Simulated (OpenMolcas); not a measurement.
**O3 (charge +1): single-point calculation (part 1 of 2)**

System: O3, charge +1, multiplicity 2.
Method: MC-PDFT (ftPBE)/ANO-R1, sfX2C (OpenMolcas 26.06).

The geometry is that of the parent species in another charge or spin state. The geometry comes from this level: PBE0-D4/def2-TZVP.

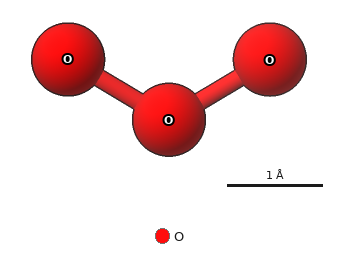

Figure 1. The structure (ball-and-stick view, seen on its broad side). Bond lengths as drawn: O–O 1.24 Å.

Input file
```
&GATEWAY
  Coord
  3
  angstrom
  O        0.848700      -0.535900       0.409500
  O       -0.228900      -0.317600      -0.159400
  O       -0.619800       0.853500      -0.250100
  Basis = ANO-R1
  Group = NoSym

&SEWARD
  GridInput
  Grid=UltraFine
  End of Grid

&RASSCF
  FileOrb = $CurrDir/step2.RasOrb
  Spin = 2
  Nactel = 3 0 0
  Inactive = 10
  Ras2 = 4
  OrbListing = Few
  OrbAppear = Compact

&MCPDFT
  KSDFT = FT:PBE
```

Command:
```bash
export MOLCAS_MEM=1860
pymolcas step17.input > step17.log
```

What the program printed
```
--- Start Module: gateway ---

                                              &GATEWAY

                       available to each process: 1.9 GB of memory, 1 thread

++    Symmetry information:
      ---------------------

                    Character Table for C1

                             E
                    a        1  x, y, xy, Rz, z, xz, Ry, yz, Rx, I
--

++    Basis set information:
      ----------------------

      Basis set label: O.ANO-R...3S2P1D.

      Electronic valence basis set:
      ------------------
      Associated Effective Charge   8.000000 au
      Associated Actual Charge      8.000000 au
      Nuclear Model: Finite nucleus - Gaussian distribution
        Gaussian exponent, Xi/bohr**(-2):  5.86314E+08

      Shell  nPrim  nBasis  Cartesian Spherical Contaminant
         s      13       3        X
         p       8       2        X
         d       4       1                 X
--

++    Molecular structure info:
      -------------------------

                    ************************************************
                    **** Cartesian Coordinates / bohr, angstrom ****
                    ************************************************

     Center  Label                x              y              z                     x              y              z
        1      O1               1.603811      -1.012704       0.773843              0.848700      -0.535900       0.409500
        2      O2              -0.432558      -0.600177      -0.301222             -0.228900      -0.317600      -0.159400
        3      O3              -1.171252       1.612881      -0.472621             -0.619800       0.853500      -0.250100

                    ***************************************
                    *    InterNuclear Distances / bohr    *
                    ***************************************

               1 O1            2 O2            3 O3
    1 O1       0.000000
    2 O2       2.339389        0.000000
    3 O3       4.018500        2.339374        0.000000

                    *******************************************
                    *    InterNuclear Distances / angstrom    *
                    *******************************************

               1 O1            2 O2            3 O3
    1 O1       0.000000
    2 O2       1.237951        0.000000
    3 O3       2.126499        1.237944        0.000000

                    **************************************
                    *    Valence Bond Angles / degree    *
                    **************************************
                          Atom centers                 Phi
                      1 O1       2 O2       3 O3       118.38
--

            Nuclear Potential Energy             70.64164831 au

--- Stop Module: gateway /rc=_RC_ALL_IS_WELL_ ---

--- Start Module: seward ---

                                              &SEWARD

                       available to each process: 1.9 GB of memory, 1 thread

               SEWARD will generate:
                  Multipole Moment integrals up to order  2
                  Kinetic Energy integrals
                  Nuclear Attraction integrals (finite nuclei - Gaussian type)
                  One-Electron Hamiltonian integrals
                  Velocity integrals
                  Relativistic X2C integrals
                  Orbital angular momentum around ( -0.0000  -0.0000   0.0000 )
                  Velocity quadrupole around ( -0.0000  -0.0000   0.0000 )
                  Atomic mean-field integrals
                  Two-Electron Repulsion integrals

                   Integrals are discarded if absolute value <: 1.00E-14
                   Integral cutoff threshold is set to       <: 1.00E-16

            Nuclear Potential Energy             70.64164831 au

      Basis set specifications :
      Symmetry species         a
      Basis functions           42

--- Stop Module: seward /rc=_RC_ALL_IS_WELL_ ---
--- Module seward spent 2 seconds ---

--- Start Module: rasscf ---

                                              &RASSCF

                       available to each process: 1.9 GB of memory, 1 thread

      Header of the ONEINT file:
      --------------------------

      OrdInt status: non-squared

      Cartesian coordinates in angstrom:
      -----------------------------------------------------
      No.  Label        X            Y            Z
      -----------------------------------------------------
       1   O1         0.84870000  -0.53590000   0.40950000
       2   O2        -0.22890000  -0.31760000  -0.15940000
       3   O3        -0.61980000   0.85350000  -0.25010000
      -----------------------------------------------------
      Nuclear repulsion energy =   70.64164831

++    Wave function specifications:
      -----------------------------

      Number of closed shell electrons          20
      Number of electrons in active shells       3
      Max number of holes in RAS1 space          0
      Max nr of electrons in RAS3 space          0
      Number of inactive orbitals               10
      Number of active orbitals                  4
      Number of secondary orbitals              28
      Spin quantum number                      0.5
      State symmetry                             1
--

++    Orbital specifications:
      -----------------------

      Symmetry species                           1
                                                 a
      Frozen orbitals                            0
      Inactive orbitals                         10
      Active orbitals                            4
      RAS1 orbitals                              0
      RAS2 orbitals                              4
      RAS3 orbitals                              0
      Secondary orbitals                        28
      Deleted orbitals                           0
      Number of basis functions                 42
--

++    CI expansion specifications:
      ----------------------------

      Number of CSFs                            20
      Number of determinants                    24
      Number of root(s) required                 1
      Root chosen for geometry opt.              1
      CI root used                               1

      highest root included in the CI            1
      max. size of the explicit Hamiltonian     20
--

++    Optimization specifications:
      ----------------------------

      RASSCF algorithm: Conventional
      Maximum number of macro iterations       200
      Maximum number of SX iterations          100
      Threshold for RASSCF energy            1.000E-08
      Threshold for max MO rotation          1.000E-01
      Threshold for max BLB element          1.000E-04
      Level shift parameter                  5.000E-01
      Make Quasi-Newton update
--

      The MO-coefficients are taken from the file:
      step2.RasOrb
      Title: RASSCF average (pseudo-natural) orbitals

      Total molecular charge    1.00

      ************************************************************************************************************************
      *                                            Wave function control section                                             *
      ************************************************************************************************************************

                                         RASSCF iterations: Energy and convergence statistics
                                         ----------------------------------------------------

          iter iter root      energy       change     param      element    value   shift minimum  type update hh:mm:ss
 Nr of preliminary CI iterations:   1
        1   1  101    1  -221.94864326    0.00E+00  -1.95E-01*   8  12 1  5.53E-01*  0.29   0.00    SX    NO    0:00:00
        2   1  101    1  -222.95548314   -1.01E+00*  1.36E-01*   8  12 1  3.31E-01*  0.03   0.00    SX    NO    0:00:00
        3   1  101    1  -223.48680519   -5.31E-01* -1.76E-01*   8  12 1  2.04E-01*  0.04   0.00    SX    NO    0:00:00
        4   1  101    1  -223.74053694   -2.54E-01* -1.63E-01*   9  18 1  1.61E-01*  0.01   0.00    SX    NO    0:00:00
        5   1  101    1  -223.87922089   -1.39E-01* -1.43E-01*  14  18 1  9.39E-02*  0.00   1.73    QN   YES    0:00:00
        6   1  101    1  -223.96394104   -8.47E-02* -1.76E-01*  10  11 1 -8.57E-02*  0.00   1.76    QN   YES    0:00:00
        7   1  101    1  -224.03297984   -6.90E-02* -8.03E-02   13  18 1 -9.26E-02*  0.00   1.09    QN   YES    0:00:00
        8   1  101    1  -224.05709990   -2.41E-02*  1.44E-01*  13  18 1 -8.20E-02*  0.00   2.35    QN   YES    0:00:00
        9   1   95    1  -224.08978888   -3.27E-02* -1.43E-01*   8  11 1  7.16E-02*  0.00   1.99    QN   YES    0:00:00
       10   1   90    1  -224.11414615   -2.44E-02* -1.15E-01*   8  11 1  5.67E-02*  0.00   1.79    QN   YES    0:00:00
       11   1   47    1  -224.12726718   -1.31E-02* -1.10E-01*   8  11 1  4.11E-02*  0.00   1.67    QN   YES    0:00:00
       12   1   61    1  -224.13536001   -8.09E-03*  7.92E-02    8  11 1  2.35E-02*  0.00   1.82    QN   YES    0:00:00
       13   1   68    1  -224.14102988   -5.67E-03*  6.16E-02    7  11 1  1.78E-02*  0.01   1.57    QN   YES    0:00:00
       14   1   40    1  -224.14523542   -4.21E-03* -5.45E-02    7  18 1  1.82E-02*  0.01   1.71    QN   YES    0:00:00
       15   1   46    1  -224.14835900   -3.12E-03* -4.68E-02    9  11 1 -1.31E-02*  0.01   1.71    QN   YES    0:00:00
       16   1   42    1  -224.15077482   -2.42E-03* -5.30E-02    9  11 1 -1.15E-02*  0.01   1.86    QN   YES    0:00:00
       17   1   44    1  -224.15254799   -1.77E-03* -4.00E-02    9  11 1 -9.86E-03*  0.01   1.94    LS   YES    0:00:00
       18   1   40    1  -224.15300700   -4.59E-04*  3.67E-02    9  11 1 -8.51E-03*  0.00   1.10    QN   YES    0:00:00
       19   1   39    1  -224.15380071   -7.94E-04*  3.96E-02    8  12 1 -5.46E-03*  0.00   2.30    LS   YES    0:00:00
       20   1   45    1  -224.15419909   -3.98E-04* -4.16E-02    8  12 1 -7.65E-03*  0.00   1.28    QN   YES    0:00:00
       21   1   40    1  -224.15453674   -3.38E-04*  2.71E-02   10  18 1  3.27E-03*  0.00   1.65    QN   YES    0:00:00
       22   1   39    1  -224.15467627   -1.40E-04* -7.49E-03   10  18 1  3.07E-03*  0.00   1.35    QN   YES    0:00:00
       23   1   39    1  -224.15471613   -3.99E-05* -5.19E-03   10  18 1  3.14E-03*  0.00   1.51    QN   YES    0:00:00
       24   1   33    1  -224.15473993   -2.38E-05* -6.80E-03    7  18 1  2.65E-03*  0.00   1.81    QN   YES    0:00:00
       25   1   38    1  -224.15476831   -2.84E-05*  7.39E-03    7  18 1  2.57E-03*  0.00   1.78    QN   YES    0:00:00
       26   1   38    1  -224.15479632   -2.80E-05*  6.36E-03    7  18 1  1.68E-03*  0.00   1.61    QN   YES    0:00:00
       27   1   37    1  -224.15481372   -1.74E-05*  4.88E-03    8  19 1 -7.08E-04*  0.00   1.45    QN   YES    0:00:00
       28   1   31    1  -224.15481943   -5.71E-06* -2.33E-03    9  18 1 -3.83E-04*  0.00   1.30    QN   YES    0:00:00
       29   1   30    1  -224.15482069   -1.26E-06* -1.02E-03    9  18 1 -1.93E-04*  0.00   1.32    QN   YES    0:00:00
       30   1   23    1  -224.15482104   -3.48E-07* -4.39E-04    8  19 1  8.47E-05   0.00   1.38    QN   YES    0:00:00
       31   1   22    1  -224.15482114   -9.54E-08*  2.03E-04    8  12 1  3.89E-05   0.00   1.25    QN   YES    0:00:00
       32   1   21    1  -224.15482115   -1.57E-08*  1.39E-04    8  12 1  1.75E-05   0.00   1.19    QN   YES    0:00:00
       33   1   14    1  -224.15482116   -2.54E-09   4.51E-05    8  19 1 -1.03E-05   0.00   1.10    QN   YES    0:00:00
      Convergence after 33 iterations
       34   1   14    1  -224.15482116   -6.43E-10   4.51E-05   13  18 1 -3.69E-06   0.00   1.10    QN   YES    0:00:00

      ************************************************************************************************************************
                                                      Wave function printout:
                       occupation of active orbitals, and spin coupling of open shells (u,d: Spin up or down)
      ************************************************************************************************************************

      Note: transformation to natural orbitals
      has been made, which may change the order of the CSFs.

      printout of CI-coefficients larger than  0.05 for root  1
      energy=    -224.154821
      conf/sym  1111     Coeff  Weight
             3  20u0   0.33436 0.11180
            12  u0du   0.06557 0.00430
            20  00u2   0.93875 0.88125

      Natural orbitals and occupation numbers for root  1
      sym 1:   0.230505   0.001365   0.998826   1.769304

      ************************************************************************************************************************
      *                                                    Final results                                                     *
      ************************************************************************************************************************

++    Final optimization conditions:
      ------------------------------

      Average CI energy                            -224.15482116
      RASSCF energy for state  1                   -224.15482116
      Super-CI energy                                -0.00000000
      RASSCF energy change                           -0.00000000
      Max change in MO coefficients              -6.655E-05
      Max non-diagonal density matrix element     4.511E-05
      Maximum BLB matrix element                 -3.688E-06
      (orbital pair  13,  18 in symmetry   1)
      Norm of electronic gradient            1.479E-05
--

      Final state energy(ies):
      ------------------------
```

The OpenMolcas run behind this (3 atoms in its input) took 11 s on one thread of Intel Xeon Platinum 8259CL (Skylake/Cascade Lake). The host was shared with other jobs.
